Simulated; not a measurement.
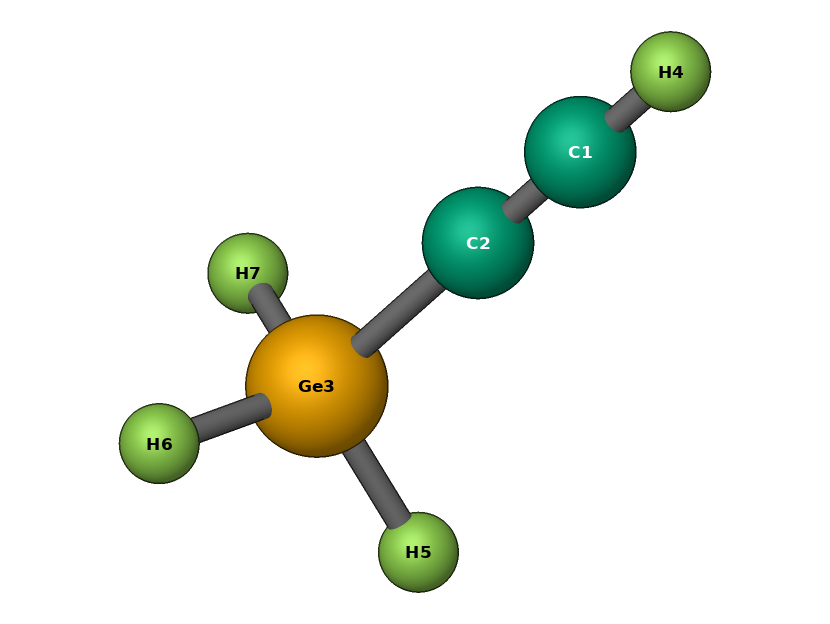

The questions are on Mulliken charges. Computed geometry: PBE0-D4/def2-TZVP optimisation. No frequency run is at hand to confirm it as a minimum. Properties computed with RKS PBE0-D4/def2-TZVP.

Q: Which atom carries the highest charge (most positive or least negative)?

A: H4 (0.18 e).

Q: And the lowest?

A: C1 (−0.36 e).

Give the Mulliken charges atom by atom.

```
atom  value (e)
  C1      −0.36
  C2       0.02
 Ge3       0.10
  H4       0.18
  H5       0.02
  H6       0.02
  H7       0.02
```

Mulliken values depend strongly on the basis set and can even reverse the polarity of a bond.

Run time: the PBE0-D4/def2-TZVP run behind this (7 atoms in its input) took 14 s (wall time) on 2 threads of Arm Neoverse V1. The host was shared, and the program was a development build.
